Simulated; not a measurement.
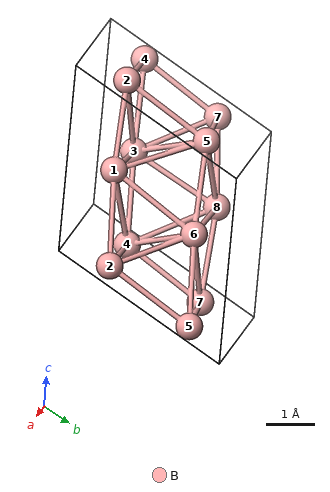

Fig. 1: The input geometry (ball-and-stick view of the cell of the calculation, seen slightly off an axis; atoms are numbered from 1 in the order of the input). An atom can appear more than once, as a periodic image.

B: geometry relaxation (part 1 of 3)

The run: geometry relaxation of B (8 atoms in the cell). Method and program: DFT PBE, scalar-relativistic, plane waves, PAW.

The structure was made by a generator, so it may or may not be a known phase. The run did not end well. Figures and captions count atoms from 1; the log counts them from 0 in places.

**Input**
```yaml
crystal:
  lattice:
    - [-2.8507032339, -0.0014914442, -2.879449004]
    - [-2.9090024993, 0.0687207191, 2.9371188461]
    - [2.8458667068, 2.8871309754, 0.0062759579]
  atoms:
    - { symbol: B, position: [0.7375318675, 0.2332986042, 0.5116514065] }
    - { symbol: B, position: [0.779621064, 0.2674060469, 0.0275764404] }
    - { symbol: B, position: [0.2447568484, 0.2513651049, 0.4990497519] }
    - { symbol: B, position: [0.2460563543, 0.2631276868, 0.0042195385] }
    - { symbol: B, position: [0.743512562, 0.7591315891, -0.0079352049] }
    - { symbol: B, position: [0.7452303022, 0.7363647144, 0.4747208829] }
    - { symbol: B, position: [0.2413869815, 0.7209515618, -0.0278243642] }
    - { symbol: B, position: [0.2619040201, 0.7683546919, 0.518541549] }
basis:
  ecutwfc: 420
kpoints:
  mp_grid: { grid: [8, 8, 8] }
hamiltonian:
  xc: pbe
scf:
  occupations: { method: gaussian, width: 0.2 }
  lower_state_search: "off"
output:
  forces: true
  stress: true
  eigenvalues: true
relax:
  adjacent_minimum: "off"
  f_tol: 0.025
  max_steps: 60
  cell: { stress_tol: 0.25 }
```

Hardware: 1 thread of Intel Xeon @ 2.70GHz, 189 GiB of memory available, shared host.

Launch command:
```bash
dft run input.yaml --threads 1 --pin off --max-ram 2560MiB --backend cpu --events-out ev --progress --plain --runs-dir out
```

**The program's output**
```
Engine: dft, x86_64-unknown-linux-gnu
Pseudopotentials: kind: paw
Pseudopotential: B, paw, valence charge 3, recommended cutoff 420 eV (normal), B.paw
Functional definition: PBE
  parameter kappa = 0.804
  parameter beta = 0.06672455060314922
  exchange = pbe_x(kappa = kappa, mu = beta*pi^2/3)
  correlation = pbe_c(beta = beta)
Crystal: 8 atoms, lattice volume = 48.906 Å³
Basis set: ecut = 420 eV, 947 PW (Γ), exchange–correlation on 60×60×60 points (8 copies of the dense FFT grid, shifted against one another)
Bands: 20, of which v1, the nominal top of the filled ones, is band 12 counted from 1 (11 counted from 0)
Symmetry: 1 space group operations
Space group: P1 (ITA 1), of the structure as read, at distance tolerance 3.7e-5 Å
k-points: 260 of 512 (time reversal used)
Non-local potential: B, projectors of the file, l = 0: 2, l = 1: 2, l = 2: 1
PAW form: soft (Blöchl's): semilocal exchange-correlation on the pseudo side does not see the compensation charge
PAW one-centre angular grid: B, 110 points (default); XC on 64 Gauss nodes
Initial density: superposition of atomic densities (neutral atoms: chi_scale 0, normalization atom), corrected by the library's trained network
Initial wavefunctions: pseudopotential atomic-orbital guess
Functional: x = pbe(κ = 0.804, μ = 0.2195149727645171), c = pbe(β = 0.06672455060314922)
SCF iter   1: F=—  HF=-1236.571709 eV  |F-HF|=—  |Δ(HF+E_count)|=         —  Δρ=3.86e-3  dr2=4.80e-3  ethr=1.77e-3  ⟨swp⟩=4.2  Hψ=22717  notcnv=0
preconditioner: auto → Kerker (q_TF=auto, 2.423 Å⁻¹)  [metal: Δε(μ)=0.021 eV  Ē_g=11.729 eV  σ=0.200 eV  W_gap=0.06  n_scr=14 (ndim 8)  ℏωp=26.0 eV  f_vac=0.000  D(μ)=1.56/eV (n_scr^D=14)]
SCF iter   2: F=—  HF=-1236.571652 eV  |F-HF|=—  |Δ(HF+E_count)|=   5.72e-5  Δρ=2.23e-3  dr2=1.57e-3  ethr=2.00e-5  ⟨swp⟩=1.7  Hψ=8397  notcnv=0
SCF iter   3: F=—  HF=-1236.571502 eV  |F-HF|=—  |Δ(HF+E_count)|=   1.50e-4  Δρ=1.75e-4  dr2=8.30e-6  ethr=6.53e-6  ⟨swp⟩=2.2  Hψ=7539  notcnv=0
SCF iter   4: F=—  HF=-1236.571502 eV  |F-HF|=—  |Δ(HF+E_count)|=   3.72e-7  Δρ=3.54e-5  dr2=3.03e-7  ethr=3.46e-8  ⟨swp⟩=1.6  Hψ=5768  notcnv=0
iter 5 did not close the SCF: its close was put off for the readings that it lacked (scf_convergence_deferred on its scf_iter line)
SCF iter   5: F=-1236.571502 eV  HF=-1236.571502 eV  |F-HF|=2.06e-10  |Δ(HF+E_count)|=   8.41e-8  Δρ=2.94e-6  dr2=2.44e-9  ethr=1.26e-9  ⟨swp⟩=2.3  Hψ=7513  notcnv=0
SCF iter   6: F=-1236.571502 eV  HF=-1236.571502 eV  |F-HF|=3.05e-11  |Δ(HF+E_count)|=  4.29e-10  Δρ=4.09e-7  dr2=6.66e-11  ethr=1.02e-11  ⟨swp⟩=4.1  Hψ=19912  notcnv=0
SCF 1 converged in 6 iterations: F = -1236.571502 eV  dr2 = 6.66e-11
  greatest PAW one-centre occupation: 0.496 electrons in one spin orbital (limit 2), on the B atom at site 1 (counted from 0), in its partial waves of l = 0
relax step   1: F+E_penalty+E_count = -1236.57150215 eV  Δ(F+E_penalty+E_count) = +0.000e0 eV  max|allowed force component| = 7.107e-1 eV/Å  Δτ_max = 0.0000 Å  P = -8.044 GPa  Ω = 48.906 Å³  (6 SCF iters, dr2 threshold 1.00e-7 eV, accepted)
Crystal: 8 atoms, lattice volume = 48.189 Å³
Basis set: ecut = 420 eV, 941 PW (Γ), exchange–correlation on 60×60×60 points (8 copies of the dense FFT grid, shifted against one another)
Initial density: handed on by an earlier stage of this run
Initial wavefunctions: those handed on with the density
iter 1 solved again at ethr=4.11e-5 eV; its pass at ethr=3.10e-3 eV (dr2=9.86e-3 eV) is discarded
SCF iter   1: F=—  HF=-1236.731859 eV  |F-HF|=—  |Δ(HF+E_count)|=         —  Δρ=4.90e-3  dr2=9.93e-3  ethr=4.11e-5  ⟨swp⟩=1.1  Hψ=32187  notcnv=0
preconditioner: auto → Kerker (q_TF=auto, 2.429 Å⁻¹)  [metal: Δε(μ)=0.005 eV  Ē_g=11.871 eV  σ=0.200 eV  W_gap=0.01  n_scr=14 (ndim 8)  ℏωp=26.2 eV  f_vac=0.000  D(μ)=1.33/eV (n_scr^D=14)]
SCF iter   2: F=—  HF=-1236.729555 eV  |F-HF|=—  |Δ(HF+E_count)|=   2.30e-3  Δρ=2.85e-3  dr2=3.28e-3  ethr=4.11e-5  ⟨swp⟩=1.0  Hψ=5200  notcnv=0
SCF iter   3: F=—  HF=-1236.728399 eV  |F-HF|=—  |Δ(HF+E_count)|=   1.16e-3  Δρ=1.77e-4  dr2=8.29e-6  ethr=1.36e-5  ⟨swp⟩=2.2  Hψ=8234  notcnv=0
SCF iter   4: F=—  HF=-1236.728401 eV  |F-HF|=—  |Δ(HF+E_count)|=   1.32e-6  Δρ=4.06e-5  dr2=3.52e-7  ethr=3.33e-9  ⟨swp⟩=6.1  Hψ=25551  notcnv=0
SCF iter   5: F=-1236.728401 eV  HF=-1236.728401 eV  |F-HF|=1.66e-10  |Δ(HF+E_count)|=   6.71e-8  Δρ=3.41e-6  dr2=3.07e-9  ethr=1.46e-9  ⟨swp⟩=2.0  Hψ=14588  notcnv=0
SCF 2 converged in 5 iterations: F = -1236.728401 eV  dr2 = 3.07e-9
  greatest PAW one-centre occupation: 0.499 electrons in one spin orbital (limit 2), on the B atom at site 1 (counted from 0), in its partial waves of l = 0
relax step   2: F+E_penalty+E_count = -1236.72840086 eV  Δ(F+E_penalty+E_count) = -1.569e-1 eV  max|allowed force component| = 9.331e-1 eV/Å  Δτ_max = 0.0239 Å  P = -3.928 GPa  Ω = 48.189 Å³  energy of the carried Pulay correction = +1.299e-3 eV  (5 SCF iters, dr2 threshold 8.00e-7 eV, accepted)
Crystal: 8 atoms, lattice volume = 47.958 Å³
Basis set: ecut = 420 eV, 933 PW (Γ), exchange–correlation on 60×60×60 points (8 copies of the dense FFT grid, shifted against one another)
iter 1 solved again at ethr=5.50e-5 eV; its pass at ethr=3.10e-3 eV (dr2=1.32e-2 eV) is discarded
SCF iter   1: F=—  HF=-1236.924715 eV  |F-HF|=—  |Δ(HF+E_count)|=         —  Δρ=5.63e-3  dr2=1.33e-2  ethr=5.50e-5  ⟨swp⟩=1.0  Hψ=32414  notcnv=0
preconditioner: auto → Kerker (q_TF=auto, 2.431 Å⁻¹)  [metal: Δε(μ)=0.000 eV  Ē_g=11.918 eV  σ=0.200 eV  W_gap=0.00  n_scr=14 (ndim 8)  ℏωp=26.3 eV  f_vac=0.000  D(μ)=1.33/eV (n_scr^D=14)]
SCF iter   2: F=—  HF=-1236.921652 eV  |F-HF|=—  |Δ(HF+E_count)|=   3.06e-3  Δρ=3.26e-3  dr2=4.36e-3  ethr=5.50e-5  ⟨swp⟩=1.0  Hψ=5200  notcnv=0
SCF iter   3: F=—  HF=-1236.920107 eV  |F-HF|=—  |Δ(HF+E_count)|=   1.54e-3  Δρ=1.96e-4  dr2=9.99e-6  ethr=1.82e-5  ⟨swp⟩=2.3  Hψ=8287  notcnv=0
SCF iter   4: F=—  HF=-1236.920108 eV  |F-HF|=—  |Δ(HF+E_count)|=   1.20e-6  Δρ=4.71e-5  dr2=4.45e-7  ethr=3.33e-9  ⟨swp⟩=6.3  Hψ=25923  notcnv=0
SCF iter   5: F=-1236.920108 eV  HF=-1236.920108 eV  |F-HF|=7.78e-11  |Δ(HF+E_count)|=   1.11e-7  Δρ=3.18e-6  dr2=2.74e-9  ethr=1.85e-9  ⟨swp⟩=2.1  Hψ=14616  notcnv=0
SCF 3 converged in 5 iterations: F = -1236.920108 eV  dr2 = 2.74e-9
  greatest PAW one-centre occupation: 0.502 electrons in one spin orbital (limit 2), on the B atom at site 1 (counted from 0), in its partial waves of l = 0
relax step   3: F+E_penalty+E_count = -1236.92010849 eV  Δ(F+E_penalty+E_count) = -1.917e-1 eV  max|allowed force component| = 1.179e0 eV/Å  Δτ_max = 0.0297 Å  P = -1.948 GPa  Ω = 47.958 Å³  energy of the carried Pulay correction = +1.721e-3 eV  (5 SCF iters, dr2 threshold 8.00e-7 eV, accepted)
Crystal: 8 atoms, lattice volume = 46.522 Å³
Basis set: ecut = 420 eV, 915 PW (Γ), exchange–correlation on 60×60×60 points (8 copies of the dense FFT grid, shifted against one another)
iter 1 solved again at ethr=2.48e-3 eV; its pass at ethr=3.10e-3 eV (dr2=5.94e-1 eV) is discarded
SCF iter   1: F=—  HF=-1238.534012 eV  |F-HF|=—  |Δ(HF+E_count)|=         —  Δρ=3.68e-2  dr2=5.99e-1  ethr=2.48e-3  ⟨swp⟩=1.0  Hψ=38392  notcnv=0
preconditioner: auto → Kerker (q_TF=auto, 2.443 Å⁻¹)  [metal: Δε(μ)=0.017 eV  Ē_g=12.293 eV  σ=0.200 eV  W_gap=0.05  n_scr=14 (ndim 8)  ℏωp=26.7 eV  f_vac=0.000  D(μ)=1.25/eV (n_scr^D=12)]
SCF iter   2: F=—  HF=-1238.391467 eV  |F-HF|=—  |Δ(HF+E_count)|=   1.43e-1  Δρ=2.08e-2  dr2=1.84e-1  ethr=2.48e-3  ⟨swp⟩=1.0  Hψ=5200  notcnv=0
SCF iter   3: F=—  HF=-1238.324286 eV  |F-HF|=—  |Δ(HF+E_count)|=   6.72e-2  Δρ=1.72e-3  dr2=1.05e-3  ethr=7.69e-4  ⟨swp⟩=2.0  Hψ=8217  notcnv=0
SCF iter   4: F=—  HF=-1238.324114 eV  |F-HF|=—  |Δ(HF+E_count)|=   1.72e-4  Δρ=3.77e-4  dr2=3.43e-5  ethr=4.38e-6  ⟨swp⟩=2.1  Hψ=8461  notcnv=0
SCF iter   5: F=—  HF=-1238.324117 eV  |F-HF|=—  |Δ(HF+E_count)|=   2.81e-6  Δρ=3.21e-5  dr2=3.38e-7  ethr=3.33e-9  ⟨swp⟩=5.0  Hψ=29155  notcnv=0
SCF iter   6: F=-1238.324117 eV  HF=-1238.324117 eV  |F-HF|=3.83e-9  |Δ(HF+E_count)|=   1.59e-8  Δρ=4.47e-6  dr2=8.23e-9  ethr=1.41e-9  ⟨swp⟩=2.0  Hψ=17222  notcnv=0
SCF 4 converged in 6 iterations: F = -1238.324117 eV  dr2 = 8.23e-9
  greatest PAW one-centre occupation: 0.533 electrons in one spin orbital (limit 2), on the B atom at site 1 (counted from 0), in its partial waves of l = 0
relax step   4: F+E_penalty+E_count = -1238.32411654 eV  Δ(F+E_penalty+E_count) = -1.404e0 eV  max|allowed force component| = 1.507e0 eV/Å  Δτ_max = 0.1931 Å  P = +17.903 GPa  Ω = 46.522 Å³  energy of the carried Pulay correction = +4.393e-3 eV  (6 SCF iters, dr2 threshold 8.00e-7 eV, accepted)
Crystal: 8 atoms, lattice volume = 48.237 Å³
Basis set: ecut = 420 eV, 951 PW (Γ), exchange–correlation on 60×60×60 points (8 copies of the dense FFT grid, shifted against one another)
iter 1 solved again at ethr=2.80e-3 eV; its pass at ethr=3.10e-3 eV (dr2=6.71e-1 eV) is discarded
SCF iter   1: F=—  HF=-1239.359747 eV  |F-HF|=—  |Δ(HF+E_count)|=         —  Δρ=3.46e-2  dr2=6.75e-1  ethr=2.80e-3  ⟨swp⟩=1.0  Hψ=37111  notcnv=0
preconditioner: auto → Kerker (q_TF=auto, 2.429 Å⁻¹)  [metal: Δε(μ)=0.006 eV  Ē_g=12.023 eV  σ=0.200 eV  W_gap=0.02  n_scr=14 (ndim 8)  ℏωp=26.2 eV  f_vac=0.000  D(μ)=1.55/eV (n_scr^D=14)]
SCF iter   2: F=—  HF=-1239.202217 eV  |F-HF|=—  |Δ(HF+E_count)|=   1.58e-1  Δρ=1.84e-2  dr2=1.79e-1  ethr=2.80e-3  ⟨swp⟩=1.1  Hψ=5233  notcnv=0
SCF iter   3: F=—  HF=-1239.141729 eV  |F-HF|=—  |Δ(HF+E_count)|=   6.05e-2  Δρ=2.09e-3  dr2=2.16e-3  ethr=7.44e-4  ⟨swp⟩=2.3  Hψ=8159  notcnv=0
SCF iter   4: F=—  HF=-1239.141078 eV  |F-HF|=—  |Δ(HF+E_count)|=   6.51e-4  Δρ=3.96e-4  dr2=4.79e-5  ethr=9.02e-6  ⟨swp⟩=2.3  Hψ=8850  notcnv=0
SCF iter   5: F=—  HF=-1239.141079 eV  |F-HF|=—  |Δ(HF+E_count)|=   1.35e-6  Δρ=4.62e-5  dr2=1.09e-6  ethr=1.99e-7  ⟨swp⟩=2.0  Hψ=8106  notcnv=0
SCF iter   6: F=-1239.141079 eV  HF=-1239.141079 eV  |F-HF|=1.30e-8  |Δ(HF+E_count)|=   1.29e-7  Δρ=9.87e-6  dr2=4.35e-8  ethr=3.33e-9  ⟨swp⟩=6.6  Hψ=23492  notcnv=0
SCF 5 converged in 6 iterations: F = -1239.141079 eV  dr2 = 4.35e-8
  greatest PAW one-centre occupation: 0.558 electrons in one spin orbital (limit 2), on the B atom at site 1 (counted from 0), in its partial waves of l = 0
relax step   5: F+E_penalty+E_count = -1239.14107910 eV  Δ(F+E_penalty+E_count) = -8.170e-1 eV  max|allowed force component| = 1.978e0 eV/Å  Δτ_max = 0.1937 Å  P = +25.491 GPa  Ω = 48.237 Å³  energy of the carried Pulay correction = +1.212e-3 eV  (6 SCF iters, dr2 threshold 8.00e-7 eV, accepted)
Crystal: 8 atoms, lattice volume = 51.739 Å³
Basis set: ecut = 420 eV, 1005 PW (Γ), exchange–correlation on 60×60×60 points (8 copies of the dense FFT grid, shifted against one another)
iter 1 solved again at ethr=1.97e-3 eV; its pass at ethr=3.10e-3 eV (dr2=4.72e-1 eV) is discarded
SCF iter   1: F=—  HF=-1240.790322 eV  |F-HF|=—  |Δ(HF+E_count)|=         —  Δρ=2.89e-2  dr2=4.73e-1  ethr=1.97e-3  ⟨swp⟩=1.0  Hψ=35420  notcnv=0
preconditioner: auto → Kerker (q_TF=auto, 2.400 Å⁻¹)  [metal: Δε(μ)=0.009 eV  Ē_g=11.615 eV  σ=0.200 eV  W_gap=0.03  n_scr=14 (ndim 8)  ℏωp=25.3 eV  f_vac=0.000  D(μ)=1.82/eV (n_scr^D=14)]
SCF iter   2: F=—  HF=-1240.688543 eV  |F-HF|=—  |Δ(HF+E_count)|=   1.02e-1  Δρ=1.54e-2  dr2=1.25e-1  ethr=1.97e-3  ⟨swp⟩=1.0  Hψ=5200  notcnv=0
SCF iter   3: F=—  HF=-1240.650494 eV  |F-HF|=—  |Δ(HF+E_count)|=   3.80e-2  Δρ=1.73e-3  dr2=1.47e-3  ethr=5.20e-4  ⟨swp⟩=2.2  Hψ=8003  notcnv=0
SCF iter   4: F=—  HF=-1240.650190 eV  |F-HF|=—  |Δ(HF+E_count)|=   3.04e-4  Δρ=3.81e-4  dr2=4.85e-5  ethr=6.10e-6  ⟨swp⟩=2.4  Hψ=8282  notcnv=0
SCF iter   5: F=—  HF=-1240.650196 eV  |F-HF|=—  |Δ(HF+E_count)|=   6.19e-6  Δρ=4.25e-5  dr2=9.94e-7  ethr=2.02e-7  ⟨swp⟩=2.0  Hψ=8196  notcnv=0
SCF iter   6: F=-1240.650197 eV  HF=-1240.650197 eV  |F-HF|=2.44e-9  |Δ(HF+E_count)|=   7.56e-8  Δρ=1.05e-5  dr2=5.00e-8  ethr=3.33e-9  ⟨swp⟩=6.1  Hψ=22814  notcnv=0
SCF 6 converged in 6 iterations: F = -1240.650197 eV  dr2 = 5.00e-8
  greatest PAW one-centre occupation: 0.552 electrons in one spin orbital (limit 2), on the B atom at site 1 (counted from 0), in its partial waves of l = 0
relax step   6: F+E_penalty+E_count = -1240.65019656 eV  Δ(F+E_penalty+E_count) = -1.509e0 eV  max|allowed force component| = 1.515e0 eV/Å  Δτ_max = 0.2000 Å  P = +13.637 GPa  Ω = 51.739 Å³  energy of the carried Pulay correction = -4.948e-3 eV  (6 SCF iters, dr2 threshold 8.00e-7 eV, accepted)
Crystal: 8 atoms, lattice volume = 54.782 Å³
Basis set: ecut = 420 eV, 1083 PW (Γ), exchange–correlation on 60×60×60 points (8 copies of the dense FFT grid, shifted against one another)
iter 1 solved again at ethr=2.29e-3 eV; its pass at ethr=3.10e-3 eV (dr2=5.49e-1 eV) is discarded
```

The PBE cell relaxation behind this (8 atoms in its input) was stopped at its time limit after 8.9 min of wall time on one thread of Intel Xeon at 2.7 GHz. The machine was shared with other jobs. The program was a development build.
